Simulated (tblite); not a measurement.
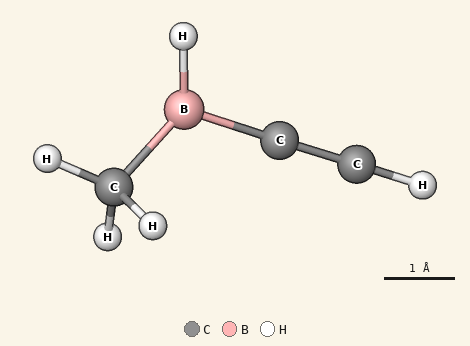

*The starting structure (ball-and-stick view, seen at a tilt).*

## C3H5B: geometry relaxation (part 1 of 2)

- system: C3H5B, SMILES C#CBC
- method: GFN2-xTB geometry optimisation, gas phase (tblite 0.8.0)

It belongs to a series of runs on one base structure; here: H on B replaced by CH3.

**Log**
```
step      E/eV     max force
  0    -274.98979    2.210
  1    -275.03927    4.072
  2    -275.18549    0.851
  3    -275.23571    0.586
  4    -275.24918    0.261
  5    -275.25457    0.219
  6    -275.26064    0.255
  7    -275.26364    0.208
  8    -275.26627    0.160
  9    -275.26944    0.183
 10    -275.27369    0.275
 11    -275.27765    0.254
 12    -275.28036    0.126
 13    -275.28201    0.118
 14    -275.28399    0.173
 15    -275.28626    0.183
 16    -275.28761    0.110
 17    -275.28821    0.063
 18    -275.28858    0.062
 19    -275.28891    0.073
 20    -275.28925    0.059
 21    -275.28947    0.033
 22    -275.28958    0.029
 23    -275.28969    0.034
 24    -275.28981    0.037
 25    -275.28990    0.024
 26    -275.28993    0.009
```

**Trajectory as extended XYZ (Å, eV, eV/Å), 27 frames, from step=0 to step=26**
```
9
Properties=species:S:1:pos:R:3:forces:R:3 step=0 energy=-274.98979
C     2.2610   -0.6855   -0.2513   -1.8940   1.1390  -0.0340
C     1.2144   -0.0460   -0.2317    0.9880  -0.6470  -0.3860
B    -0.0883    0.7741   -0.1685    0.7960  -0.4960   1.5510
C    -1.4532    0.0024    0.1138    1.0040  -0.4590  -0.7610
H     3.1541   -1.2400   -0.2669    0.0050   0.0060   0.0440
H     0.0351    1.8713    0.2427   -0.0420   0.1360  -0.5480
H    -1.4984   -0.7969   -0.6634   -0.6450   0.5250   0.5970
H    -2.3283    0.6668    0.1289    0.2810  -0.7200   0.0860
H    -1.2829   -0.5403    1.0712   -0.4930   0.5160  -0.5490
9
Properties=species:S:1:pos:R:3:forces:R:3 step=1 energy=-275.03927
C     2.2340   -0.6692   -0.2518    3.4610  -2.1420  -0.1100
C     1.2285   -0.0552   -0.2372   -3.4540   2.1000  -0.2100
B    -0.0769    0.7670   -0.1463    0.7680  -0.4690   1.2310
C    -1.4388   -0.0041    0.1029    0.5800   0.0960  -0.3120
H     3.1541   -1.2399   -0.2663   -0.8600   0.5390   0.0380
H     0.0345    1.8732    0.2349   -0.0060   0.1290  -0.4540
H    -1.5076   -0.7894   -0.6549   -0.5430   0.1040   0.1690
H    -2.3243    0.6565    0.1302    0.4330  -0.7020   0.0220
H    -1.2899   -0.5329    1.0634   -0.3800   0.3430  -0.3740
9
Properties=species:S:1:pos:R:3:forces:R:3 step=2 energy=-275.18549
C     2.2396   -0.6732   -0.2533    0.4460  -0.2900  -0.0660
C     1.2106   -0.0450   -0.2444   -0.0650   0.0650  -0.1710
B    -0.0591    0.7560   -0.1140    0.1160   0.0460   0.8420
C    -1.4199   -0.0095    0.0897    0.0630   0.6190   0.2530
H     3.1464   -1.2349   -0.2653   -0.4470   0.2760   0.0080
H     0.0339    1.8763    0.2233    0.0230   0.1240  -0.3240
H    -1.5213   -0.7813   -0.6452   -0.4140  -0.3990  -0.3560
H    -2.3165    0.6403    0.1316    0.5240  -0.5620  -0.0600
H    -1.3001   -0.5227    1.0525   -0.2460   0.1210  -0.1250
9
Properties=species:S:1:pos:R:3:forces:R:3 step=3 energy=-275.23571
C     2.2407   -0.6744   -0.2551   -0.2990   0.1720  -0.0530
C     1.2086   -0.0437   -0.2516    0.5160  -0.2700  -0.0680
B    -0.0478    0.7512   -0.0811   -0.0630   0.2110   0.4550
C    -1.4082   -0.0017    0.0869   -0.0210   0.0360   0.0640
H     3.1357   -1.2282   -0.2647   -0.0140   0.0030  -0.0230
H     0.0339    1.8802    0.2111    0.0640   0.1870  -0.1930
H    -1.5363   -0.7838   -0.6462   -0.2040  -0.1840  -0.2050
H    -2.3030    0.6215    0.1312    0.1740  -0.1160  -0.0730
H    -1.3101   -0.5150    1.0442   -0.1530  -0.0400   0.0980
9
Properties=species:S:1:pos:R:3:forces:R:3 step=4 energy=-275.24918
C     2.2398   -0.6743   -0.2570   -0.1530   0.0880  -0.0460
C     1.2110   -0.0444   -0.2559    0.2110  -0.0560   0.0260
B    -0.0424    0.7517   -0.0580   -0.0320   0.1230   0.1740
C    -1.4019   -0.0009    0.0844   -0.0600  -0.1690   0.0510
H     3.1311   -1.2254   -0.2648    0.1380  -0.0970  -0.0440
H     0.0351    1.8854    0.2022    0.0740   0.2270  -0.1050
H    -1.5465   -0.7860   -0.6481   -0.0670  -0.0930  -0.1370
H    -2.2951    0.6118    0.1300   -0.0040   0.0960  -0.0810
H    -1.3175   -0.5119    1.0421   -0.1070  -0.1180   0.1630
9
Properties=species:S:1:pos:R:3:forces:R:3 step=5 energy=-275.25457
C     2.2394   -0.6743   -0.2585    0.0300  -0.0200  -0.0400
C     1.2129   -0.0439   -0.2570    0.0060   0.0830   0.0750
B    -0.0406    0.7537   -0.0465   -0.0090   0.0440   0.0500
C    -1.4006   -0.0035    0.0844   -0.0600  -0.1900   0.0460
H     3.1314   -1.2258   -0.2656    0.1110  -0.0830  -0.0540
H     0.0368    1.8914    0.1970    0.0630   0.1960  -0.0740
H    -1.5514   -0.7885   -0.6512   -0.0010  -0.0250  -0.0660
H    -2.2923    0.6098    0.1282   -0.0380   0.1280  -0.0770
H    -1.3221   -0.5128    1.0441   -0.1020  -0.1340   0.1400
9
Properties=species:S:1:pos:R:3:forces:R:3 step=6 energy=-275.26064
C     2.2400   -0.6750   -0.2611    0.1590  -0.0950  -0.0280
C     1.2159   -0.0418   -0.2561   -0.1300   0.1760   0.1310
B    -0.0394    0.7572   -0.0331    0.0150  -0.0450  -0.0710
C    -1.4011   -0.0100    0.0863   -0.0320  -0.1120   0.0510
H     3.1341   -1.2280   -0.2679    0.0260  -0.0340  -0.0660
H     0.0402    1.9026    0.1896    0.0290   0.0850  -0.0540
H    -1.5567   -0.7922   -0.6567    0.0680   0.0610   0.0420
H    -2.2897    0.6106    0.1241   -0.0230   0.0900  -0.0620
H    -1.3298   -0.5174    1.0497   -0.1140  -0.1250   0.0570
9
Properties=species:S:1:pos:R:3:forces:R:3 step=7 energy=-275.26364
C     2.2412   -0.6758   -0.2629    0.1110  -0.0610  -0.0180
C     1.2179   -0.0391   -0.2530   -0.0760   0.1330   0.1400
B    -0.0396    0.7591   -0.0286    0.0190  -0.0610  -0.0830
C    -1.4029   -0.0149    0.0890    0.0070  -0.0130   0.0540
H     3.1364   -1.2301   -0.2704   -0.0290   0.0000  -0.0700
H     0.0426    1.9098    0.1851    0.0000  -0.0110  -0.0590
H    -1.5577   -0.7937   -0.6594    0.0830   0.0850   0.0880
H    -2.2889    0.6133    0.1208    0.0130   0.0270  -0.0440
H    -1.3354   -0.5225    1.0542   -0.1280  -0.0990  -0.0070
9
Properties=species:S:1:pos:R:3:forces:R:3 step=8 energy=-275.26627
C     2.2425   -0.6766   -0.2647    0.0080   0.0080  -0.0060
C     1.2202   -0.0356   -0.2475    0.0330   0.0410   0.1250
B    -0.0400    0.7600   -0.0272    0.0160  -0.0410  -0.0480
C    -1.4047   -0.0188    0.0927    0.0440   0.0810   0.0530
H     3.1381   -1.2321   -0.2739   -0.0610   0.0230  -0.0710
H     0.0445    1.9152    0.1805   -0.0280  -0.0920  -0.0730
H    -1.5566   -0.7935   -0.6603    0.0800   0.0770   0.0950
H    -2.2881    0.6163    0.1171    0.0430  -0.0310  -0.0210
H    -1.3425   -0.5290    1.0581   -0.1350  -0.0660  -0.0540
9
Properties=species:S:1:pos:R:3:forces:R:3 step=9 energy=-275.26944
C     2.2440   -0.6771   -0.2669   -0.1010   0.0810   0.0120
C     1.2237   -0.0308   -0.2386    0.1400  -0.0680   0.0920
B    -0.0400    0.7603   -0.0262    0.0100  -0.0040   0.0120
C    -1.4057   -0.0219    0.0980    0.0690   0.1530   0.0450
H     3.1390   -1.2340   -0.2794   -0.0700   0.0340  -0.0710
H     0.0461    1.9197    0.1734   -0.0550  -0.1510  -0.0870
H    -1.5537   -0.7916   -0.6593    0.0730   0.0460   0.0710
H    -2.2863    0.6192    0.1125    0.0600  -0.0680   0.0080
H    -1.3536   -0.5379    1.0615   -0.1270  -0.0240  -0.0820
9
Properties=species:S:1:pos:R:3:forces:R:3 step=10 energy=-275.27369
C     2.2456   -0.6771   -0.2698   -0.1830   0.1390   0.0370
C     1.2292   -0.0242   -0.2244    0.2090  -0.1730   0.0440
B    -0.0390    0.7601   -0.0235    0.0040   0.0370   0.0830
C    -1.4050   -0.0238    0.1056    0.0690   0.1770   0.0290
H     3.1387   -1.2359   -0.2887   -0.0490   0.0300  -0.0700
H     0.0473    1.9233    0.1612   -0.0810  -0.1710  -0.0920
H    -1.5484   -0.7877   -0.6561    0.0710   0.0000   0.0150
H    -2.2826    0.6217    0.1062    0.0530  -0.0710   0.0430
H    -1.3721   -0.5504    1.0643   -0.0930   0.0320  -0.0880
9
Properties=species:S:1:pos:R:3:forces:R:3 step=11 energy=-275.27765
C     2.2465   -0.6762   -0.2719   -0.1550   0.1240   0.0530
C     1.2347   -0.0188   -0.2099    0.1630  -0.1940   0.0110
B    -0.0368    0.7595   -0.0185   -0.0030   0.0450   0.1210
C    -1.4023   -0.0231    0.1127    0.0320   0.1190   0.0080
H     3.1370   -1.2368   -0.2990   -0.0080   0.0130  -0.0690
H     0.0467    1.9236    0.1475   -0.0880  -0.1210  -0.0810
H    -1.5422   -0.7831   -0.6520    0.0800  -0.0330  -0.0450
H    -2.2781    0.6224    0.1011    0.0190  -0.0250   0.0640
H    -1.3919   -0.5615    1.0648   -0.0410   0.0730  -0.0620
9
Properties=species:S:1:pos:R:3:forces:R:3 step=12 energy=-275.28036
C     2.2469   -0.6749   -0.2723   -0.0290   0.0400   0.0500
C     1.2382   -0.0169   -0.1999    0.0220  -0.1230   0.0120
B    -0.0344    0.7588   -0.0120   -0.0070   0.0120   0.1080
C    -1.3991   -0.0208    0.1171   -0.0170   0.0250  -0.0170
H     3.1350   -1.2368   -0.3073    0.0290  -0.0050  -0.0680
H     0.0446    1.9217    0.1363   -0.0760  -0.0290  -0.0590
H    -1.5366   -0.7799   -0.6493    0.0930  -0.0320  -0.0740
H    -2.2746    0.6220    0.0989   -0.0200   0.0340   0.0600
H    -1.4065   -0.5671    1.0633    0.0050   0.0790  -0.0130
9
Properties=species:S:1:pos:R:3:forces:R:3 step=13 energy=-275.28201
C     2.2475   -0.6740   -0.2716    0.0730  -0.0310   0.0400
C     1.2398   -0.0175   -0.1937   -0.0890  -0.0500   0.0280
B    -0.0328    0.7583   -0.0054   -0.0080  -0.0260   0.0710
C    -1.3973   -0.0192    0.1192   -0.0480  -0.0360  -0.0350
H     3.1342   -1.2368   -0.3137    0.0440  -0.0120  -0.0660
H     0.0418    1.9202    0.1282   -0.0600   0.0370  -0.0370
H    -1.5317   -0.7784   -0.6490    0.0960  -0.0090  -0.0680
H    -2.2727    0.6222    0.0987   -0.0390   0.0640   0.0430
H    -1.4154   -0.5688    1.0621    0.0310   0.0650   0.0230
9
Properties=species:S:1:pos:R:3:forces:R:3 step=14 energy=-275.28399
C     2.2490   -0.6730   -0.2702    0.1440  -0.0860   0.0270
C     1.2410   -0.0195   -0.1850   -0.1650   0.0110   0.0500
B    -0.0312    0.7573    0.0038   -0.0090  -0.0580   0.0200
C    -1.3963   -0.0179    0.1214   -0.0670  -0.0800  -0.0400
H     3.1343   -1.2372   -0.3231    0.0470  -0.0100  -0.0600
H     0.0374    1.9196    0.1173   -0.0390   0.0840  -0.0130
H    -1.5236   -0.7768   -0.6501    0.0830   0.0260  -0.0460
H    -2.2710    0.6239    0.0991   -0.0460   0.0700   0.0140
H    -1.4260   -0.5703    1.0615    0.0520   0.0440   0.0490
9
Properties=species:S:1:pos:R:3:forces:R:3 step=15 energy=-275.28626
C     2.2519   -0.6723   -0.2676    0.1460  -0.0990   0.0130
C     1.2417   -0.0235   -0.1723   -0.1670   0.0340   0.0660
B    -0.0302    0.7556    0.0152   -0.0100  -0.0630  -0.0280
C    -1.3970   -0.0173    0.1241   -0.0570  -0.0860  -0.0290
H     3.1357   -1.2381   -0.3366    0.0310   0.0040  -0.0470
H     0.0309    1.9200    0.1031   -0.0120   0.0910   0.0080
H    -1.5109   -0.7745   -0.6527    0.0410   0.0600  -0.0130
H    -2.2698    0.6278    0.0996   -0.0360   0.0400  -0.0270
H    -1.4387   -0.5717    1.0620    0.0640   0.0200   0.0560
9
Properties=species:S:1:pos:R:3:forces:R:3 step=16 energy=-275.28761
C     2.2545   -0.6723   -0.2653    0.0680  -0.0600   0.0080
C     1.2413   -0.0276   -0.1627   -0.0910   0.0080   0.0620
B    -0.0306    0.7539    0.0209   -0.0060  -0.0390  -0.0380
C    -1.3991   -0.0176    0.1257   -0.0210  -0.0430  -0.0090
H     3.1376   -1.2387   -0.3465    0.0120   0.0180  -0.0330
H     0.0258    1.9209    0.0946    0.0060   0.0570   0.0130
H    -1.5009   -0.7722   -0.6552   -0.0090   0.0620   0.0040
H    -2.2701    0.6316    0.0999   -0.0160  -0.0080  -0.0520
H    -1.4449   -0.5719    1.0634    0.0570   0.0050   0.0440
```

Run time: the GFN2-xTB geometry optimisation behind this (9 atoms in its input) took 0.05 s on one thread of Arm Neoverse V2, with a peak memory of 0.18 GiB. The host was shared with other jobs, which can slow a run.
